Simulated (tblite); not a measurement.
# Run report: C₅H₈FO, frequency calculation

C₅H₈FO, multiplicity 2, computed with GFN2-xTB harmonic vibrations, gas phase (tblite 0.8.0).

It belongs to a series of runs on one base structure; here: H removed from O.

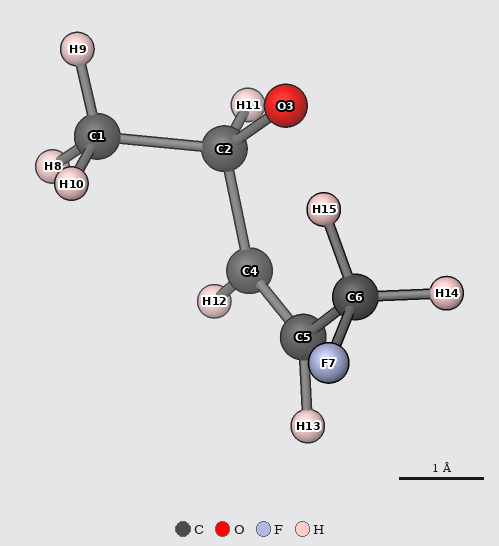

The input geometry (ball-and-stick view, seen at a tilt; atoms are numbered from 1 in the order of the input).

Results in brief:

```json
{"quantity": "outcome", "value": "converged"}
{"quantity": "total energy", "value": "−638.5508 eV"}
{"quantity": "zero-point energy", "value": "72.5310 kcal/mol"}
{"quantity": "hardware", "value": "1 CPU thread, shared host"}
{"quantity": "peak memory", "value": "0.18 GiB"}
```

Input:
```
{"job": {"kind": "ir", "xc": "GFN2-xTB", "basis": "xTB"}, "charge": 0, "multiplicity": 2}
C     -1.908832     0.678143    -0.309925
C     -0.854789    -0.419452    -0.564771
O     -0.044458    -0.186960    -1.591804
C     -0.137382    -0.706744     0.752633
C      1.131885    -0.391821     0.962992
C      2.025644     0.127174    -0.100848
F      2.726359     1.229346     0.308627
H     -2.591586     0.386534     0.483338
H     -2.470352     0.853218    -1.223563
H     -1.408057     1.602337    -0.031813
H     -1.394569    -1.374992    -0.773079
H     -0.761546    -1.109870     1.534591
H      1.562074    -0.459039     1.954961
H      2.757208    -0.612292    -0.447014
H      1.363987     0.392406    -0.976236
```

The first line tells a small driver script what to run in tblite; the rest is the geometry in Å.

Command:
```bash
OMP_NUM_THREADS=1 python <driver script> task.json out
```

What the program printed:
```
mode    cm-1     km/mol
  1      49.5      1.96
  2     132.5     14.02
  3     171.7      1.71
  4     203.5      1.11
  5     257.7     10.99
  6     354.8      9.25
  7     420.7      8.02
  8     449.0     14.09
  9     535.5      1.97
 10     664.2     19.94
 11     726.1     22.70
 12     827.1      6.72
 13     885.1      7.30
 14     943.5      5.20
 15     948.1      8.89
 16     985.1      5.36
 17    1024.0     86.09
 18    1046.9     17.92
 19    1062.8     25.23
 20    1097.7     11.23
 21    1106.9     65.71
 22    1171.5     19.54
 23    1206.6     16.43
 24    1244.5     25.87
 25    1253.2     13.84
 26    1308.7     24.48
 27    1375.3     34.19
 28    1385.4      3.14
 29    1471.5      2.53
 30    1486.0      5.48
 31    1663.5     12.94
 32    2464.2    195.92
 33    2631.9     19.86
 34    2921.0     13.81
 35    3035.0      2.17
 36    3040.7     17.19
 37    3042.7     19.64
 38    3051.1     13.02
 39    3090.8     19.05
```

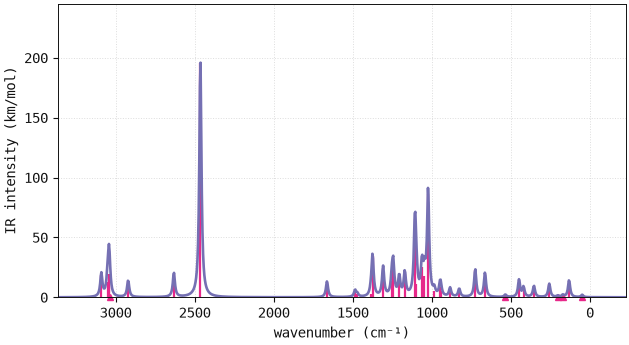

Harmonic infrared spectrum, unscaled: sticks (degenerate modes added up, dark ones marked on the axis) with a Lorentzian envelope of 16 cm⁻¹ full width, scaled to the tallest stick. 39 modes from 50 to 3091 cm⁻¹, none imaginary. The strongest line is at 2464 cm⁻¹ (196 km/mol).

Run time: the GFN2-xTB harmonic vibrations run behind this (15 atoms in its input) took 0.28 s on one thread of Arm Neoverse V2. The machine was shared, so the time is rough.
